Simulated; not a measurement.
## Single-point calculation, with input and output: MnSe

The run: single-point calculation of MnSe (F-43m, 2 atoms in the cell). Method and program: DFT, r2SCAN, all-electron PAW with datasets made for the crystal, scalar-relativistic, spin-polarised.

It belongs to a series of runs on one base structure; here: volume scaled by 1, crystal datasets. Figures and captions count atoms from 1; the log counts them from 0 in places.

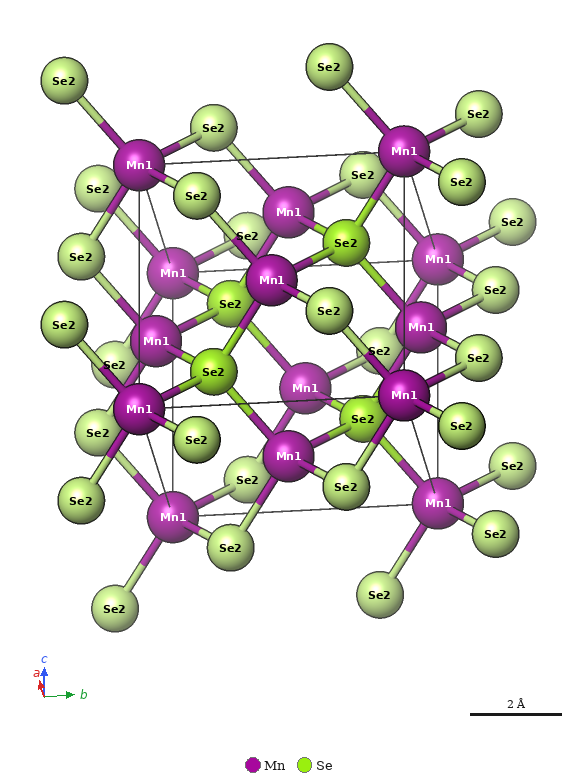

Figure 1. The structure as given in the input (ball-and-stick view of the cell 4 times as large as that of the calculation, set on its symmetry axes, seen at an oblique angle; neighbours outside the cell are drawn fainter; atoms are numbered from 1 in the order of the input).

**Summary**

| quantity | value |
| --- | --- |
| outcome | converged |
| space group (tolerance 0.01 Å) | F-43m (216) |
| electrons in bands (core shells apart) | 31 |
| free energy | −97673.0622 eV |
| Fermi energy | 8.139 eV |
| net moment of the cell | 5.00 μB |
| integrated absolute moment | 5.00 μB |
| pressure | 0.04 GPa |
| largest force (length of the vector) | under 0.001 eV/Å |
| hardware | 1 thread of Arm Neoverse V1, 24 GiB of memory available, shared host |
| wall time | 4.2 min |
| peak memory | 1.5 GiB |

Warnings of the run: the state was not tested for a lower one.

**Input**
```yaml
crystal:
  lattice:
    - [0.0, 2.9604546284, 2.9604546284]
    - [2.9604546284, 0.0, 2.9604546284]
    - [2.9604546284, 2.9604546284, 0.0]
  atoms:
    - { symbol: Mn, position: [0.0, 0.0, 0.0], spin: 3.0 }
    - { symbol: Se, position: [0.25, 0.25, 0.25] }
magnetization:
  spin_polarized: true
kpoints:
  mp_grid: { grid: [13, 13, 13] }
scf:
  occupations: { method: fermi_dirac, width: 0.05 }
hamiltonian:
  xc: r2scan
  pseudopotentials: { kind: all_electron, datasets: crystal }
output:
  forces: true
  stress: true
  eigenvalues: true
```

Launch command:
```bash
dft run input.yaml --threads 1 --pin off --max-ram 3072MiB --backend cpu --events-out ev --progress --plain --runs-dir out
```

**Output**
```
hamiltonian.pseudopotentials.datasets: crystal makes datasets for this crystal and solves the spheres of its atoms anew in each pass: cutoff 340.0 eV, the density's 2380.0 eV; recipe ec31aecf59fd.33.16, for an error of 0.50 meV an atom under PBE, 1.0 meV for the cell; an energy difference from a run of another recipe may be off by several times the error for the cell, under r2SCAN by more, where some 0.1 meV an atom stays at smaller errors; Mn in spheres of 1.265 Å, 15 of its electrons in bands; Se in spheres of 1.291 Å, 16 of its electrons in bands
Engine: dft, aarch64-unknown-linux-gnu
Pseudopotentials: kind: all_electron
Pseudopotential: Mn, paw, valence charge 15, recommended cutoff 340 eV (normal), crystal/all_electron/r2scan/scalar/gaussian/Mn, Koelling and Harmon's equation, gaussian nucleus
Pseudopotential: Se, paw, valence charge 16, recommended cutoff 340 eV (normal), crystal/all_electron/r2scan/scalar/gaussian/Se, Koelling and Harmon's equation, gaussian nucleus
Functional definition: r2SCAN
  parameter k0 = 0.174
  parameter k1 = 0.065
  parameter a1 = 4.9479
  exchange = r2scan_x(k0 = k0, k1 = k1, a1 = a1)
  correlation = r2scan_c
a search for the magnetic state begins, with frozen cores and fixed partial waves. It gives no result and prints no iterations
the search for the magnetic state of this step took 20 SCF iterations with frozen cores. It stayed in its first state, in which the spheres begin
Crystal: 2 atoms, lattice volume = 51.893 Å³
Basis set: ecut = 340 eV, 725 PW (Γ), exchange–correlation on 108×108×108 points (27 copies of the dense FFT grid, shifted against one another)
Bands: 21, of which v1, the nominal top of the filled ones, is band 16 counted from 1 (15 counted from 0)
Symmetry: 24 space group operations
Space group: F-43m (ITA 216), of the structure as read, at distance tolerance 3.7e-5 Å
Magnetic group: BNS 216.74 (UNI 1576), of the structure as read, at distance tolerance 3.7e-5 Å
k-points: 84 of 2197 (time reversal used)
Non-local potential: Mn, projectors of the file, l = 0: 2, l = 1: 2, l = 2: 2
Non-local potential: Se, projectors of the file, l = 0: 1, l = 1: 1, l = 2: 3
PAW form: soft (Blöchl's): semilocal exchange-correlation on the pseudo side does not see the compensation charge
PAW one-centre angular grid: Mn, 590 points (default); XC on its mesh's 1911 points in the sphere
PAW one-centre angular grid: Se, 590 points (default); XC on its mesh's 1883 points in the sphere
Initial density: read from a saved state, or passed on in memory by an earlier SCF of this step, an earlier step, the calling program or the single point that the run made first
Starting moments: Σ|m| = 3 μB on 1 of 2 sites; this step starts from the density that it was given
Initial wavefunctions: pseudopotential atomic-orbital guess
Functional: x = r2scan, c = r2scan; τ floored in thin density (d = 2e-4 eV/Å³)
iter 1 solved again at ethr=2.87e-5 eV; its pass at ethr=1.00e-1 eV (dr2=8.89e-3 eV) is discarded
SCF iter   1: F=—  HF=-97673.044727 eV  |F-HF|=—  |Δ(HF+E_count)|=         —  Δρ=6.44e-3 (↑6.44e-3 ↓3.23e-3)  dr2=1.02e-2  dr2_τ=6.22e-4  dr2_m=5.31e-3  M=5.000 μB ∫|m|=5.000 μB  β_m=1.20  ethr=2.87e-5  ⟨swp⟩=6.7  Hψ=23553  notcnv=0
preconditioner: auto → none  [insulator: Δε(μ)=0.803 eV  Ē_g=9.204 eV  σ=0.050 eV  W_gap=1.00  n_scr=14 (ndim 8)  ℏωp=18.6 eV  f_vac=0.146  D(μ)=0.00/eV (n_scr^D=0)  ε∞_Penn≈5.1]
SCF iter   2: F=—  HF=-97673.051569 eV  |F-HF|=—  |Δ(HF+E_count)|=   6.84e-3  Δρ=3.01e-3 (↑2.30e-3 ↓3.01e-3)  dr2=3.91e-3  dr2_τ=4.72e-6  dr2_m=1.32e-4  M=5.000 μB ∫|m|=5.000 μB  β_m=1.20  ethr=2.87e-5  ⟨swp⟩=3.1  Hψ=8632  notcnv=0  defer=3  κ⁻¹=1.0e0(r=1)
SCF iter   3: F=—  HF=-97673.053734 eV  |F-HF|=—  |Δ(HF+E_count)|=   2.16e-3  Δρ=1.24e-3 (↑1.24e-3 ↓1.17e-3)  dr2=4.80e-4  dr2_τ=2.87e-5  dr2_m=5.41e-4  M=5.000 μB ∫|m|=5.000 μB  β_m=1.20  ethr=1.26e-5  ⟨swp⟩=3.0  Hψ=8890  notcnv=0  defer=2  κ⁻¹=3.0e-2(r=2)
SCF iter   4: F=—  HF=-97673.063052 eV  |F-HF|=—  |Δ(HF+E_count)|=   9.32e-3  Δρ=5.99e-4 (↑5.99e-4 ↓5.00e-4)  dr2=3.72e-4  dr2_τ=9.36e-6  dr2_m=1.13e-5  M=5.000 μB ∫|m|=5.000 μB  β_m=1.20  ethr=1.55e-6  ⟨swp⟩=2.0  Hψ=16612  notcnv=0  κ⁻¹=3.0e-2(r=2)
SCF iter   5: F=—  HF=-97673.062607 eV  |F-HF|=—  |Δ(HF+E_count)|=   4.45e-4  Δρ=3.55e-4 (↑3.55e-4 ↓3.37e-4)  dr2=1.27e-4  dr2_τ=1.14e-7  dr2_m=1.01e-6  M=5.000 μB ∫|m|=5.000 μB  β_m=1.20  ethr=1.20e-6  ⟨swp⟩=3.0  Hψ=7456  notcnv=0  κ⁻¹=2.3e-3(r=3)
SCF iter   6: F=—  HF=-97673.062252 eV  |F-HF|=—  |Δ(HF+E_count)|=   3.55e-4  Δρ=1.37e-4 (↑1.26e-4 ↓1.37e-4)  dr2=1.35e-5  dr2_τ=6.30e-8  dr2_m=1.36e-6  M=5.000 μB ∫|m|=5.000 μB  β_m=1.20  ethr=4.11e-7  ⟨swp⟩=3.1  Hψ=7909  notcnv=0  κ⁻¹=1.6e-4(r=4)
SCF iter   7: F=—  HF=-97673.062195 eV  |F-HF|=—  |Δ(HF+E_count)|=   5.69e-5  Δρ=1.05e-4 (↑8.01e-5 ↓1.05e-4)  dr2=2.53e-6  dr2_τ=4.55e-8  dr2_m=3.33e-6  M=5.000 μB ∫|m|=5.000 μB  β_m=1.20  ethr=4.36e-8  ⟨swp⟩=3.1  Hψ=10315  notcnv=0  κ⁻¹=1.6e-4(r=4)
SCF iter   8: F=—  HF=-97673.062216 eV  |F-HF|=—  |Δ(HF+E_count)|=   2.13e-5  Δρ=3.48e-5 (↑3.48e-5 ↓3.11e-5)  dr2=2.23e-6  dr2_τ=1.07e-8  dr2_m=1.15e-7  M=5.000 μB ∫|m|=5.000 μB  β_m=1.20  ethr=8.17e-9  ⟨swp⟩=3.0  Hψ=9453  notcnv=0  κ⁻¹=2.1e-5(r=5)
iter 9 solved again at ethr=5.08e-10 eV; its pass at ethr=7.20e-9 eV (dr2=1.57e-7 eV) is discarded
SCF iter   9: F=—  HF=-97673.062211 eV  |F-HF|=—  |Δ(HF+E_count)|=   5.95e-6  Δρ=1.54e-5 (↑1.54e-5 ↓1.54e-5)  dr2=1.48e-7  dr2_τ=5.14e-9  dr2_m=3.98e-8  M=5.000 μB ∫|m|=5.000 μB  β_m=1.20  ethr=5.08e-10  ⟨swp⟩=2.0  Hψ=13370  notcnv=0  κ⁻¹=4.3e-6(r=6)
SCF iter  10: F=—  HF=-97673.062210 eV  |F-HF|=—  |Δ(HF+E_count)|=   9.27e-7  Δρ=8.34e-6 (↑7.99e-6 ↓8.34e-6)  dr2=7.44e-8  dr2_τ=5.85e-11  dr2_m=1.18e-9  M=5.000 μB ∫|m|=5.000 μB  β_m=1.20  ethr=4.79e-10  ⟨swp⟩=4.0  Hψ=7915  notcnv=0  κ⁻¹=3.6e-7(r=7)
SCF iter  11: F=—  HF=-97673.062210 eV  |F-HF|=—  |Δ(HF+E_count)|=   1.37e-7  Δρ=3.74e-6 (↑3.02e-6 ↓3.74e-6)  dr2=6.58e-9  dr2_τ=7.38e-11  dr2_m=3.07e-9  M=5.000 μB ∫|m|=5.000 μB  β_m=1.20  ethr=2.40e-10  ⟨swp⟩=3.0  Hψ=7265  notcnv=0  κ⁻¹=7.2e-8(r=8)
SCF iter  12: F=-97673.062210 eV  HF=-97673.062210 eV  |F-HF|=2.76e-8  |Δ(HF+E_count)|=   5.34e-8  Δρ=1.58e-6 (↑1.58e-6 ↓1.45e-6)  dr2=2.28e-9  dr2_τ=1.25e-11  dr2_m=5.65e-10  M=5.000 μB ∫|m|=5.000 μB  ethr=2.12e-11  ⟨swp⟩=3.9  Hψ=7837  notcnv=0
SCF 1 converged in 12 iterations: F = -97673.062209 eV  dr2 = 2.28e-9
  Residual-converged pass: ⟨swp⟩=2.1  Hψ=5292  notcnv=0  max |occ|·‖R‖ = 5.2e-6 eV (tolerance 5.3e-6 eV)  dr2=2.19e-9  dr2_τ=1.29e-11  dr2_m=5.65e-10  dr2_onsite=2.98e-8  max |Δocc| = 9.8e-11
  greatest PAW one-centre occupation: 1.005 electrons in one spin orbital (limit 2), on the Mn atom at site 0 (counted from 0), in its partial waves of l = 0
```

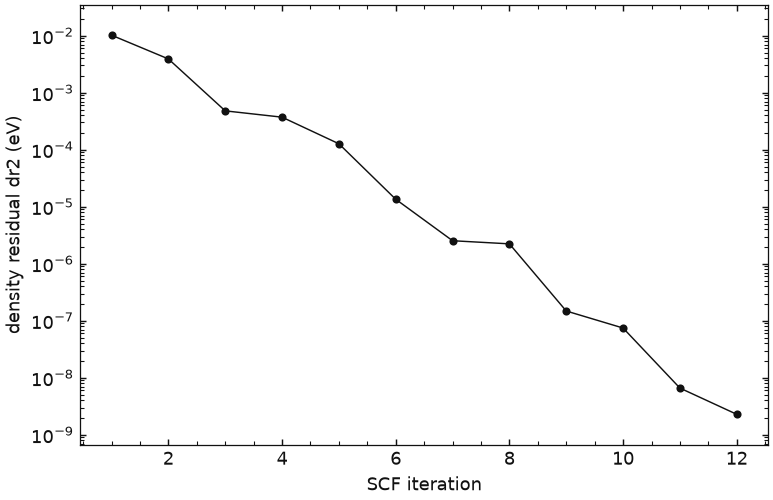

Figure 2. Convergence of the self-consistent field: density residual dr2 against the SCF iteration. The residual falls at every step.

```
this state was not tested for a lower state beside it, because the mixer in use, unlike msr1, does not test its closes by its own steps (another_mixer; see scf.mixing.algorithm and scf.lower_state_search)
SCF converged after 12 iterations
Magnetization: 5.0000 μB (18.0000 up, 13.0000 down)
Absolute magnetization: 5.0000 μB (∫|ρ↑−ρ↓|)
Spin contamination: 0.1066 ħ² per cell (⟨S²⟩ above its minimum at these occupations)
Per-site moments (μB) at R_I (Å): [(4.420028033223898, 1.0575794274150683), (0.06825501999014486, 1.0575794274150683)]
Free energy (F): -97673.062209 eV
Harris-Foulkes:  -97673.062209 eV  (|F-HF|=2.76e-8)
Internal energy: -97673.062206 eV  (E = F + TS)
E sigma→0 (E₀):  -97673.062208 eV
Entropy (-TS):   -0.000003 eV (-0.002 meV/atom)
Past the cutoff: the bands carry plane waves up to 2.50 times it, of which those up to 1.5 times it add -0.001882 eV an atom, each by itself; the spheres take 0.000737 eV an atom off the energy for waves past 2.50 times it
Past the cutoffs: a stress includes 0.0048 GPa for waves and charges beyond them, in addition to the slope of what the spheres take
In the spheres:  the bands' charges fall short by 9.9e-6 e at most (sound up to 1e-3)
Fermi energy:    8.139286 eV
--- Per-component energies (eV) ---
  E_band       = -773.990054
  E_kinetic    = 263.122534
  E_local      = -3794.056150  (includes V_loc(G=0)·N_el)
  E_nonlocal   = -1640.880982
  E_hartree    = 1820.720224
  E_xc         = -117.928900
  E_vxc        = -170.479613  (∫ρ·V_xc dr)
  E_paw        = -101328.561485  (= ΣΔE_a)
  E_vpaw       = -9358.307312  (= ΣTr[D̂ρ^β])
  E_vtau       = 10.912640  (kinetic-family band-sum trace: ∫τ·v_τ [+ j·A + Jᵃ·Aᵃ] dr)
  E_ewald      = -3149.740199
  E_smearing   = -0.000003  (= −TS)
  E_closure    = 10274.262751  (closes the sum)
  Σ components = -97673.062209   (vs F -97673.062209, Δ=0.00e0)
  The terms above E_closure are by the made datasets' own strengths, without shells solved beside the bands.
--- Forces (eV/Å), atoms counted from 1 ---
  atom   1  Mn     0.00000000    -0.00000000     0.00000000
  atom   2  Se    -0.00000000     0.00000000    -0.00000000
  max |Σ_I F_I| component: 4.16e-17 eV/Å
--- Stress (GPa, compression-positive) ---
        0.043513      -0.000000      -0.000000
        0.000000       0.043513       0.000000
       -0.000000       0.000000       0.043513
  P = ⅓ Tr σ = 0.0435 GPa (0.435 kbar)
--- Band table (eV; the first three rows and the last of 168) ---
  k-point 0 ↑: bands = ["-77.9729", "-45.4506", "-45.4506", "-45.4506", "-40.5838", "-40.5838", "-40.5838", "-40.5788", "-40.5788", "-6.3640", "2.8435", "2.8435", "2.8435", "3.9978", "3.9978", "7.7688", "7.7688", "7.7688", "8.6443"]
  k-point 1 ↑: bands = ["-77.9729", "-45.4506", "-45.4506", "-45.4506", "-40.5839", "-40.5838", "-40.5838", "-40.5788", "-40.5788", "-6.3347", "2.8097", "2.8566", "2.8566", "3.9958", "3.9958", "7.2662", "7.7077", "7.7077", "9.1079"]
  k-point 2 ↑: bands = ["-77.9729", "-45.4508", "-45.4506", "-45.4506", "-40.5840", "-40.5839", "-40.5839", "-40.5788", "-40.5788", "-6.2516", "2.7196", "2.8922", "2.8922", "3.9929", "3.9929", "6.4887", "7.5443", "7.5443", "9.7421"]
  k-point 83 ↓: bands = ["-71.6921", "-40.5667", "-40.5666", "-40.5650", "-40.5597", "-40.5596", "-39.2051", "-39.2024", "-39.2021", "-5.4372", "3.6349", "3.9228", "4.6388", "8.7128", "9.3195", "9.8562", "10.0932", "10.5400", "14.0425"]
```

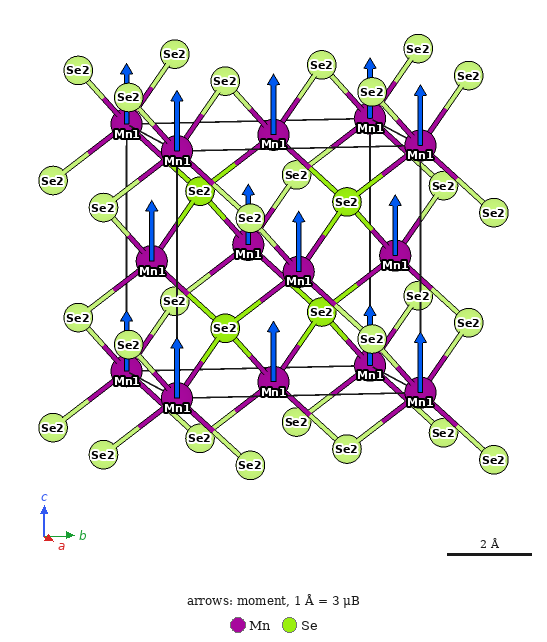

Figure 3. Magnetic moments of the sites as blue arrows (ball-and-stick view of the cell 4 times as large as that of the calculation, set on its symmetry axes, seen slightly off an axis; neighbours outside the cell are drawn fainter; atoms are numbered from 1 in the order of the input); small moments hardly show. The run is collinear, so the axis drawn is arbitrary. Site moments: Mn1 (4.42 μB); Se2 (0.07 μB). They are counted near the atoms and needn't add up to the moment of the cell.
